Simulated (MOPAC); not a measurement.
**AM1 run of C3H8Zn (SMILES C[CH2][Zn][CH3])**

Aim: the vertical ionisation energy of C3H8Zn at AM1, from 2 runs. 

The calculation is run with MOPAC 23.2.5.

7 further runs of the same task are left out: 2 that didn't finish, 5 set aside as unsound or not needed.

### Step 1. Starting point

C3H8Zn has 12 atoms, charge 0, and is taken as a singlet. As SMILES, `C[CH2][Zn][CH3]`. The shape was relaxed beforehand at AM1.

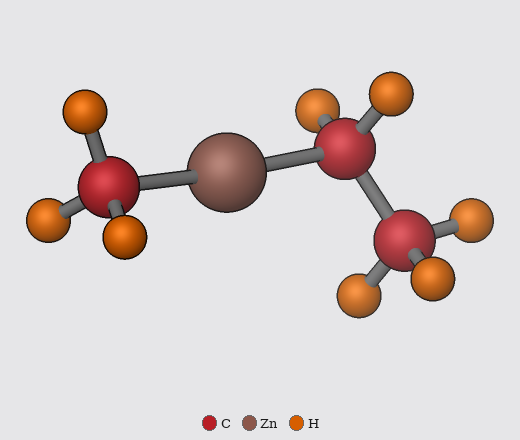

The structure, seen from a chosen angle (carbon red, zinc brown, hydrogen orange).

### Step 2. Vibrational wavenumbers at AM1

c3h8zn.mop

```
AM1 FORCE THERMO(200,600,200) THREADS=1 AUX(PRECISION=6)
C3H8Zn

C -1.250204 1 1.517361 1 0.660032 1
C -0.629697 1 0.227800 1 1.103293 1
Zn 0.499288 1 -0.630530 1 -0.203962 1
C 1.627742 1 -1.562031 1 -1.413108 1
H -1.902402 1 1.372124 1 -0.238138 1
H -1.891290 1 1.947872 1 1.471662 1
H -0.472616 1 2.282289 1 0.408149 1
H 0.017481 1 0.385397 1 2.005066 1
H -1.417921 1 -0.526152 1 1.362342 1
H 2.337988 1 -0.843211 1 -1.882930 1
H 1.003435 1 -2.043881 1 -2.200521 1
H 2.194867 1 -2.340842 1 -0.852340 1
```

Command:

```
$ mopac c3h8zn.mop
```

c3h8zn.out:

```text
MOPAC v23.2.5
AM1 CALCULATION RESULTS
[...]
           Empirical Formula: C3 H8 Zn  =    12 atoms
      MOLECULAR POINT GROUP   :   C1
[...]
 DIPOLE           X         Y         Z       TOTAL
 POINT-CHG.     0.054     0.199     0.002     0.206
 HYBRID         0.087    -0.026    -0.000     0.091
 SUM            0.141     0.173     0.002     0.223
          GRADIENT NORM =   0.08300
[...]
         ENERGY IS NOT MEANINGFULL. ZERO POINT ENERGY PRINTED
[...]
 FREQUENCY           -40.26         C  4 -- H 12         +26.0% (-99.9%)      0.1%
[...]
 FREQUENCY            54.71         Zn 3 -- C  4         +16.3% (999.0%)      0.5%
[...]
 FREQUENCY          3063.17         C  4 -- H 10         +51.7% ( 73.9%)     98.0%
[...]
 FREQUENCY          3068.95         C  2 -- H  9         +47.9% ( 68.2%)     97.3%
[...]
 FREQUENCY          3137.59         C  1 -- H  5         +34.0% ( 56.2%)     96.7%
[...]
 FREQUENCY          3139.94         C  4 -- H 10         +34.0% ( 56.1%)     97.6%
[...]
   TEMP. (K)   PARTITION FUNCTION   H.O.F.    ENTHALPY  HEAT CAPACITY ENTROPY
                                   KCAL/MOL   CAL/MOLE    CAL/K/MOL  CAL/K/MOL
 298.00  VIB.     0.4962D+03                  3064.4842    17.5909    22.6179
         ROT.     0.8243D+05                   888.2803     2.9808    25.4753
         INT.     0.4090D+08                  3952.7645    20.5717    48.0932
         TRA.     0.1107D+28                  1480.4672     4.9680    39.9856
         TOT.                       16.949    5433.2316    25.5397    88.0788
 200.00  VIB.     0.8147D+02                  1575.6136    12.8488    16.6222
         ROT.     0.4532D+05                   596.1613     2.9808    24.2866
[...]
           FORCE CONSTANT IN CARTESIAN COORDINATES (Millidynes/A)
    ATOM   CHEMICAL       X               Y               Z
   NUMBER   SYMBOL  FORCE CONSTANT  FORCE CONSTANT  FORCE CONSTANT
      1       C        8.740920        7.664983        7.978695
      2       C        8.060360        5.095150        7.155658
      3      Zn        1.277561        3.502556        0.506892
      4       C        6.497129        5.318763        7.038530
      5       H        1.393897        1.624456        3.661864
      6       H        1.345766        4.666574        0.657361
      7       H        1.393310        1.600607        3.687313
      8       H        1.301561        1.459912        3.597603
      9       H        1.300323        1.458015        3.601635
     10       H        1.378274        2.233317        2.782810
[...]
 * JOB ENDED NORMALLY *
[...]
```

Run time: 0.22 s. Hardware: 1 thread of Arm Neoverse N1, shared host.

### Step 3. The doublet cation: a single-point energy at AM1

job.mop

```
AM1 DISP UHF CHARGE=1 1SCF THREADS=1 AUX(PRECISION=6)
C3H8Zn, AM1

C     -1.250204 1     1.517361 1     0.660032 1
C     -0.629697 1     0.227800 1     1.103293 1
Zn     0.499288 1    -0.630530 1    -0.203962 1
C      1.627742 1    -1.562031 1    -1.413108 1
H     -1.902402 1     1.372124 1    -0.238138 1
H     -1.891290 1     1.947872 1     1.471662 1
H     -0.472616 1     2.282289 1     0.408149 1
H      0.017481 1     0.385397 1     2.005066 1
H     -1.417921 1    -0.526152 1     1.362342 1
H      2.337988 1    -0.843211 1    -1.882930 1
H      1.003435 1    -2.043881 1    -2.200521 1
H      2.194867 1    -2.340842 1    -0.852340 1
```

Command:

```
$ mopac job.mop
```

job.out, cut to the lines that bear on the results:

```text
MOPAC v23.2.5
AM1 CALCULATION RESULTS
[...]
           Empirical Formula: C3 H8 Zn  =    12 atoms
      MOLECULAR POINT GROUP   :   C1
[...]
     SCF FIELD WAS ACHIEVED
[...]
                              SUM =        218.26913 KCAL/MOL = FINAL HEAT OF FORMATION
          TOTAL ENERGY            =       -516.09176 EV
          ELECTRONIC ENERGY       =      -1656.15756 EV
          CORE-CORE REPULSION     =       1140.06581 EV
          COSMO AREA              =        122.16 SQUARE ANGSTROMS
          COSMO VOLUME            =         98.42 CUBIC ANGSTROMS
          IONIZATION POTENTIAL    =         15.936697 EV
          ALPHA SOMO LUMO (EV)    =        -15.937 -4.578
          BETA  SOMO LUMO (EV)    =        -16.103 -8.055
          NO. OF ALPHA ELECTRONS  =         11
          NO. OF BETA  ELECTRONS  =         10
          MOLECULAR WEIGHT        =        109.4762         POINT GROUP:  C1
[...]
                             CARTESIAN COORDINATES
   1    C       -1.250204000     1.517361000     0.660032000
[...]
              NET ATOMIC CHARGES AND DIPOLE CONTRIBUTIONS
  ATOM NO.   TYPE          CHARGE      No. of ELECS.   s-Pop       p-Pop
    1          C          -0.240944        4.2409     1.22452     3.01643
    2          C          -0.223714        4.2237     1.26858     2.95513
    3         Zn           0.501438        1.4986     1.00369     0.49487
    4          C          -0.290371        4.2904     1.25517     3.03520
    5          H           0.125491        0.8745     0.87451
    6          H           0.182156        0.8178     0.81784
    7          H           0.125420        0.8746     0.87458
    8          H           0.175352        0.8246     0.82465
    9          H           0.175303        0.8247     0.82470
   10          H           0.156465        0.8435     0.84353
   11          H           0.156534        0.8435     0.84347
   12          H           0.156869        0.8431     0.84313
 DIPOLE           X         Y         Z       TOTAL
 POINT-CHG.    -0.338     0.215     0.442     0.596
 HYBRID        -0.365     0.230     0.494     0.656
 SUM           -0.703     0.445     0.935     1.252
[...]
                    (S**2)  =    0.919709
[...]
 * JOB ENDED NORMALLY *
[...]
```

It took 0.04 s on 1 thread of Arm Neoverse N1, shared host.

### Step 4. Summary of results

Level: AM1.

| quantity | value |
| --- | --- |
| run 2, AM1: heat of formation | 16.9 kcal/mol |
| run 2, AM1: lowest harmonic wavenumber | 40i cm⁻¹ (imaginary) |
| run 2, AM1: highest harmonic wavenumber | 3140 cm⁻¹ |
| doublet cation: total energy | -18.96602 Eh |
| doublet cation: HOMO energy (over α and β) | -15.94 eV |
| doublet cation: LUMO energy (over α and β) | -8.05 eV |
| doublet cation: heat of formation | 218.3 kcal/mol |
| doublet cation: ⟨S²⟩ | 0.920 |
| vertical ionisation energy (to the doublet cation) | 8.730 eV |

**Reading.** The vertical ionisation energy comes to 8.73 eV (842 kJ/mol). 1 mode is imaginary (lowest 40i cm⁻¹): a first-order saddle point. ⟨S²⟩ (doublet cation) is 0.92 where a pure doublet has 0.75: the reference is spin-contaminated.
